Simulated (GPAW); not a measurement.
# Ti chain with two O atoms in line: current against bias, fitted and tested on a withheld row

System: Ti chain with two O atoms in line, 16 Ti and 2 O in the cell. Cell as run: a = 9.000, b = 9.000, c = 38.898 Å, angles 90.0, 90.0, 90.0°, 18 atoms. From the study “A Ti chain with two O atoms in line: relaxation, then transmission at several levels”.

Method: GPAW LCAO, PAW setups; relaxation of the junction within the symmetry of its start, lead ends held; GPAW LCAO, PAW setups; Landauer transmission from Green's functions with principal layers (ASE), zero bias (GPAW 26.7.0). Settings shared by all rows: DZP basis, PBE, grid spacing 0.18 Å, smearing width 0.1 eV, energies (-2, 2, 0.025) eV, broadening 0.0001 eV, 1×1×2 SCF mesh, 10 k-points along the leads, period 11.5 Å, temperature 300 K. This run has no spin polarisation, although Ti can carry a moment. The leads kept an estimated spacing and the cell its length, so the junction may be under some tension or compression. The geometry comes from the orbital basis, which tends to overbind, and kept the symmetry of the start, so a structure of lower symmetry may lie lower. The run had no spin polarisation, so a magnetic state, which chains and small molecules with open shells often have, wasn't tested. The currents use the zero-bias T(E) throughout, which holds only while the bias is small against the distance to the nearest feature.

Current through one cell, from the zero-bias transmission. not self-consistent under bias; the bias window is split evenly.

Results; the value marked ? is withheld:

```
bias (V)  current (μA)
     0.1           4.8
     0.2           9.6
     0.5          24.0
       1             ?
     1.5          77.8
       2         120.4
```

Fit the rows given and predict the current at bias = 1 V.

**Law.** With a transmission fixed at zero bias and a window split evenly, the current is odd in the bias: the first term is the conductance and the next ones follow the change of the transmission across the window. In symbols, I = c1 V + c3 V³ + c5 V⁵, with current in μA.

**Fit.** Least squares on 5 rows gives c1 = 47.953, c3 = 0.03867 and c5 = 0.75574.

```
bias (V)  computed     fit  computed − fit
     0.1       4.8    4.80            0.00
     0.2       9.6    9.59            0.01
     0.5      24.0   24.00            0.00
     1.5      77.8   77.80            0.00
       2     120.4  120.40            0.00
```

In this fit the linear term is a conductance of 0.619 G₀ (G₀ = 77.48 μS).

**Prediction.** At bias = 1 V the law predicts 48.75 μA. The computed value is 48.3 μA, 0.45 below the prediction (0.9 % of it). The row lies between fitted rows, so this is an interpolation.

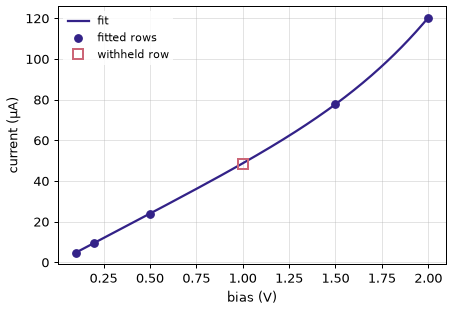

The rows, the fitted law and the withheld row.

Cost of the run (GPAW, transmission, PBE, LCAO, Ti8O, 18 atoms, k-mesh 1×1×2, basis dzp, transverse mesh 1×1): 6.3 min of wall time on 1 thread of Arm Neoverse V1, shared host.

[Logs are printed without paths, hosts, clocks, repeated set-up lines and the standing remarks that a program may print on its own settings, such as how far it seeks lower states.]

[Hosts, paths, dates, database ids (printed as entryN), source tags and the programs' standing remarks are cut or masked in the printed files.]
